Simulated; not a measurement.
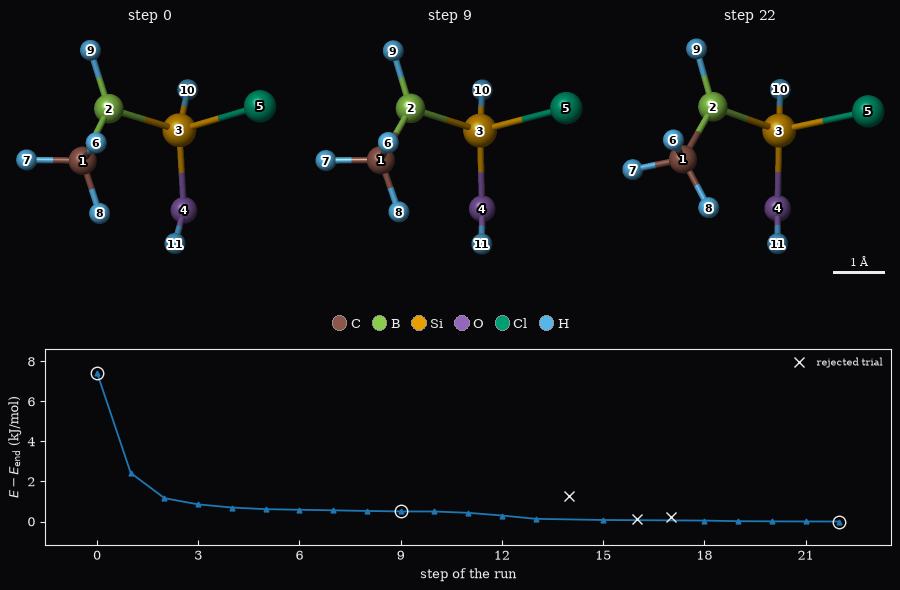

Frames of a relaxation of CH6BClOSi, marked on the history of the run. The picture is a ball-and-stick view, seen from a free direction.

The start comes from PBE-D4/def2-SVP.

Level of theory: RKS PBE0-D4/def2-TZVP. Set-up: force threshold 0.005 eV/Å; at most 150 steps.

What happens along the run?

The energy falls by 7.44 kJ/mol in 19 accepted moves (22 points after the start). Largest force component: 1 eV/Å at the start, 0.0045 eV/Å at the end. The line search rejected the trial steps at points 14, 16, 17 of the run, counted from 0. H6 moves most after the best rigid fit: 0.46 Å. Largest moves by element: H 0.46 Å, Cl 0.31 Å, B 0.14 Å, O 0.13 Å, C 0.05 Å, Si 0.04 Å. Near-neighbour distances that change, for instance: Si3–Cl5 2.125 → 2.083 Å, Si3–O4 1.681 → 1.643 Å, C1–H6 1.114 → 1.092 Å, B2–H9 1.221 → 1.200 Å. Bond angles that change, for instance: B2–Si3–Cl5 93.5° → 99.3°, B2–C1–H6 108.7° → 114.2°, B2–C1–H7 108.7° → 103.3°. Among other motions, groups turn about C1–B2 by about 25°. Cost: 90 s on 4 threads of Arm Neoverse V1 (shared host). From step 0 to 9: Cl5 moves most (0.22 Å), energy −6.94 kJ/mol. From step 9 to 22: H7 moves most (0.35 Å), energy −0.50 kJ/mol.

```json
{"step": "0", "E − E(0), kJ/mol": "0.00", "largest force component, eV/Å": "0.9983", "note": ""}
{"step": "1", "E − E(0), kJ/mol": "-5.02", "largest force component, eV/Å": "0.6499", "note": ""}
{"step": "2", "E − E(0), kJ/mol": "-6.28", "largest force component, eV/Å": "0.1347", "note": ""}
{"step": "3", "E − E(0), kJ/mol": "-6.59", "largest force component, eV/Å": "0.1189", "note": ""}
{"step": "4", "E − E(0), kJ/mol": "-6.75", "largest force component, eV/Å": "0.1045", "note": ""}
{"step": "5", "E − E(0), kJ/mol": "-6.83", "largest force component, eV/Å": "0.0536", "note": ""}
{"step": "6", "E − E(0), kJ/mol": "-6.86", "largest force component, eV/Å": "0.0260", "note": ""}
{"step": "7", "E − E(0), kJ/mol": "-6.89", "largest force component, eV/Å": "0.0217", "note": ""}
{"step": "8", "E − E(0), kJ/mol": "-6.92", "largest force component, eV/Å": "0.0377", "note": ""}
{"step": "9", "E − E(0), kJ/mol": "-6.94", "largest force component, eV/Å": "0.0441", "note": ""}
{"step": "10", "E − E(0), kJ/mol": "-6.94", "largest force component, eV/Å": "0.1353", "note": ""}
{"step": "11", "E − E(0), kJ/mol": "-7.01", "largest force component, eV/Å": "0.0990", "note": ""}
{"step": "12", "E − E(0), kJ/mol": "-7.15", "largest force component, eV/Å": "0.0957", "note": ""}
{"step": "13", "E − E(0), kJ/mol": "-7.31", "largest force component, eV/Å": "0.0305", "note": ""}
{"step": "14", "E − E(0), kJ/mol": "-6.14", "largest force component, eV/Å": "0.5043", "note": "rejected"}
{"step": "15", "E − E(0), kJ/mol": "-7.37", "largest force component, eV/Å": "0.0250", "note": ""}
{"step": "16", "E − E(0), kJ/mol": "-7.32", "largest force component, eV/Å": "0.1477", "note": "rejected"}
{"step": "17", "E − E(0), kJ/mol": "-7.20", "largest force component, eV/Å": "0.1368", "note": "rejected"}
{"step": "18", "E − E(0), kJ/mol": "-7.40", "largest force component, eV/Å": "0.0152", "note": ""}
{"step": "19", "E − E(0), kJ/mol": "-7.43", "largest force component, eV/Å": "0.0250", "note": ""}
{"step": "20", "E − E(0), kJ/mol": "-7.44", "largest force component, eV/Å": "0.0239", "note": ""}
{"step": "21", "E − E(0), kJ/mol": "-7.44", "largest force component, eV/Å": "0.0119", "note": ""}
{"step": "22", "E − E(0), kJ/mol": "-7.44", "largest force component, eV/Å": "0.0045", "note": ""}
```
